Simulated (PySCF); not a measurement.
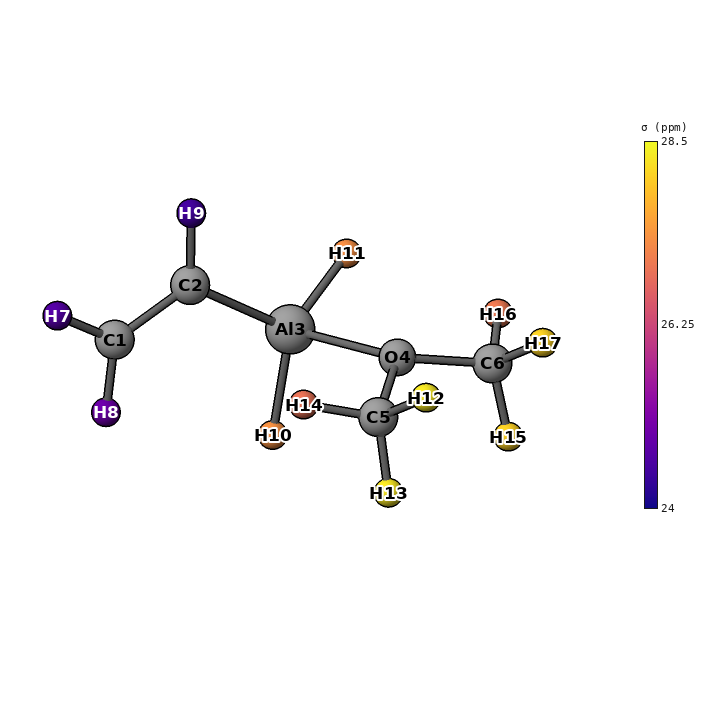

Atoms are coloured by their isotropic NMR shieldings (H only, the others grey). Computed geometry: PBE0-D3(BJ)/def2-SVP optimisation. No frequency run is at hand to confirm it as a minimum. Properties computed with GIAO LC-wPBE/pcSseg-1 NMR shielding, non-relativistic, gas phase (PySCF 2.14.0).

List the isotropic NMR shieldings of the H atoms.

```tsv
atom	σ (ppm)
H7	24.66
H8	24.92
H9	24.48
H10	27.33
H11	27.30
H12	28.31
H13	28.30
H14	26.93
H15	28.07
H16	27.01
H17	28.09
```

Timing: the LC-wPBE/pcSseg-1 NMR shielding run behind this (17 atoms in its input) took 36 s of wall time on one thread (processor not recorded).
